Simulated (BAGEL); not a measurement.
**AlBr2 (SMILES [Br][Al][Br]): UHF/STO-3G (density fitting with qzvpp-jkfit)**

What is the energy change on altering one bond length of AlBr2 at UHF/STO-3G (density fitting with qzvpp-jkfit)? 

The calculation is run with BAGEL 1.2.2.

5 further runs of the same task are left out: 1 for a known fault of the program, 1 that didn't finish, 3 set aside as unsound or not needed.

## (1) The structure to begin with

AlBr2 has 3 atoms, charge 0, and is taken as a doublet. As SMILES, `[Br][Al][Br]`. Geometry: relaxed at PBE0-D4/def2-TZVP.

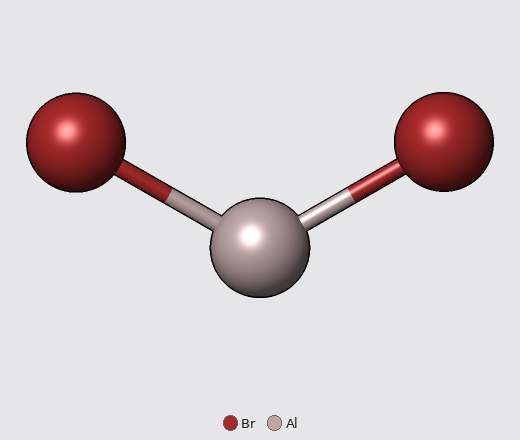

Viewed from a chosen angle; bromine red, aluminium light grey.

## (2) A single-point energy at UHF/STO-3G (density fitting with qzvpp-jkfit)

Contents of job.json:

```json
{ "bagel" : [

{
  "title" : "molecule",
  "basis" : "sto-3g",
  "df_basis" : "qzvpp-jkfit",
  "angstrom" : true,
  "geometry" : [
    { "atom" : "Br", "xyz" : [    0.607000,    1.799800,    0.519400 ] },
    { "atom" : "Al", "xyz" : [    0.569000,   -0.451900,    0.265200 ] },
    { "atom" : "Br", "xyz" : [   -1.186900,   -1.412700,   -0.797800 ] }
  ]
},
{
  "title" : "uhf",
  "nopen" : 1
},
{
  "title" : "print",
  "file" : "orbitals.molden",
  "orbitals" : true
}

]}
```

Started as:

```bash
$ BAGEL_NUM_THREADS=1 BAGEL job.json > job.out
```

The log of the run:

```text
* using 1 threads per process

  ===============================================================
  ===============================================================

  *** Geometry ***

  { "atom" : "Br", "xyz" : [      1.147064,      3.401129,      0.981524 ] },
  { "atom" : "Al", "xyz" : [      1.075254,     -0.853967,      0.501155 ] },
  { "atom" : "Br", "xyz" : [     -2.242916,     -2.669616,     -1.507624 ] },

  Number of auxiliary basis functions:      660

  Since a DF basis is specified, we compute 2- and 3-index integrals:
    o Being stored without compression. Storage requirement is 0.011 GB

  Number of basis functions:       45
  Number of electrons      :       83

    * METHOD: MOLECULE                             0.52

  *** Open-shell HF ***

  === Nuclear Repulsion ===
   378.3520252201

      * DIIS with orbital gradients will be used.

  === UHF iteration (sto-3g) ===
      0      -5328.37655489          0.01414352           0.22
      1      -5328.44884341          0.00278781           0.23
      2      -5328.45345721          0.00090978           0.23
      3      -5328.45449274          0.00047534           0.22
      4      -5328.45490514          0.00005436           0.22
      5      -5328.45491932          0.00002399           0.23
      6      -5328.45492188          0.00000558           0.23
      7      -5328.45492197          0.00000102           0.21
      8      -5328.45492197          0.00000026           0.20
      9      -5328.45492197          0.00000006           0.19
     10      -5328.45492197          0.00000001           0.22
     11      -5328.45492197          0.00000000           0.23
    * SCF iteration converged.

    * S^2 (UHF) is 0.7555

    * Permanent dipole moment:
           (   -1.104142,     0.829675,    -0.519840) a.u.

    * METHOD: UHF                                  2.87

    * METHOD: PRINT                                0.00

  ===============================================================
```

Wall time 3.9 s (1 thread of Intel Xeon Platinum 8259CL at 2.50GHz (Skylake/Cascade Lake), shared host); peak memory 0.11 GiB.

## (3) The distorted shape, same level

Contents of input.json:

```json
{ "bagel": [

{
  "title": "molecule",
  "basis": "sto-3g",
  "df_basis": "qzvpp-jkfit",
  "angstrom": "true",
  "geometry": [
    { "atom": "Br", "xyz": [    1.484944,    2.280197,    1.050896 ] },
    { "atom": "Al", "xyz": [    1.446944,    0.028497,    0.796696 ] },
    { "atom": "Br", "xyz": [   -1.186900,   -1.412700,   -0.797800 ] }
  ]
},
{ "title": "uhf", "nopen": 1 },
{ "title": "print", "file": "orbitals.molden", "orbitals": "true" }

]}
```

Started as:

```bash
$ BAGEL_NUM_THREADS=1 BAGEL input.json > input.out
```

The log of the run:

```text
* using 1 threads per process

  ===============================================================
  ===============================================================

  *** Geometry ***

  { "atom" : "Br", "xyz" : [      2.806137,      4.308948,      1.985906 ] },
  { "atom" : "Al", "xyz" : [      2.734328,      0.053852,      1.505537 ] },
  { "atom" : "Br", "xyz" : [     -2.242916,     -2.669616,     -1.507624 ] },

  Number of auxiliary basis functions:      660

  Since a DF basis is specified, we compute 2- and 3-index integrals:
    o Being stored without compression. Storage requirement is 0.011 GB

  Number of basis functions:       45
  Number of electrons      :       83

    * METHOD: MOLECULE                             0.49

  *** Open-shell HF ***

  === Nuclear Repulsion ===
   308.8579947880

      * DIIS with orbital gradients will be used.

  === UHF iteration (sto-3g) ===
      0      -5328.19885573          0.01400101           0.21
      1      -5328.31119552          0.00480234           0.20
      2      -5328.33438633          0.00234315           0.20
      3      -5328.34883539          0.00188514           0.20
      4      -5328.35907314          0.00080065           0.20
      5      -5328.35927842          0.00034477           0.20
      6      -5328.35958280          0.00005829           0.22
      7      -5328.35962293          0.00004063           0.20
      8      -5328.35965548          0.00003828           0.22
      9      -5328.35967239          0.00003745           0.20
     10      -5328.35971307          0.00003435           0.20
     11      -5328.35971988          0.00003370           0.20
     12      -5328.35973980          0.00002958           0.20
     13      -5328.35977993          0.00001745           0.20
     14      -5328.35979190          0.00001000           0.20
     15      -5328.35979513          0.00000346           0.20
     16      -5328.35979553          0.00000169           0.20
     17      -5328.35979555          0.00000084           0.20
     18      -5328.35979558          0.00000072           0.20
     19      -5328.35979562          0.00000055           0.20
     20      -5328.35979565          0.00000030           0.20
     21      -5328.35979565          0.00000022           0.20
     22      -5328.35979565          0.00000020           0.20
     23      -5328.35979565          0.00000007           0.26
     24      -5328.35979565          0.00000003           0.20
     25      -5328.35979565          0.00000001           0.20
    * SCF iteration converged.

    * S^2 (UHF) is 0.7676

    * Permanent dipole moment:
           (   -0.207845,     1.407509,     0.031823) a.u.

    * METHOD: UHF                                  5.54

    * METHOD: PRINT                                0.00

  ===============================================================
```

Run time: 6.6 s. Hardware: 1 thread of Intel Xeon Platinum 8259CL at 2.50GHz (Skylake/Cascade Lake), shared host; peak memory 0.11 GiB.

## (4) Summary of results

Level: UHF/STO-3G (density fitting with qzvpp-jkfit).

| quantity | value |
| --- | --- |
| first shape: total energy | -5328.45492 Eh |
| first shape: dipole moment | 3.75 D |
| first shape: ⟨S²⟩ | 0.755 |
| distorted shape: total energy | -5328.35980 Eh |
| distorted shape: dipole moment | 3.62 D |
| distorted shape: ⟨S²⟩ | 0.768 |
| energy change with the Al2–Br3 bond stretched from 2.266 to 3.400 Å | 2.589 eV |

In words: With the Al2–Br3 bond stretched from 2.266 to 3.400 Å the energy rises by 2.59 eV (60 kcal/mol). The first shape isn't relaxed at this level, so the change isn't measured from a minimum. The minimal basis adds a large error of its own.
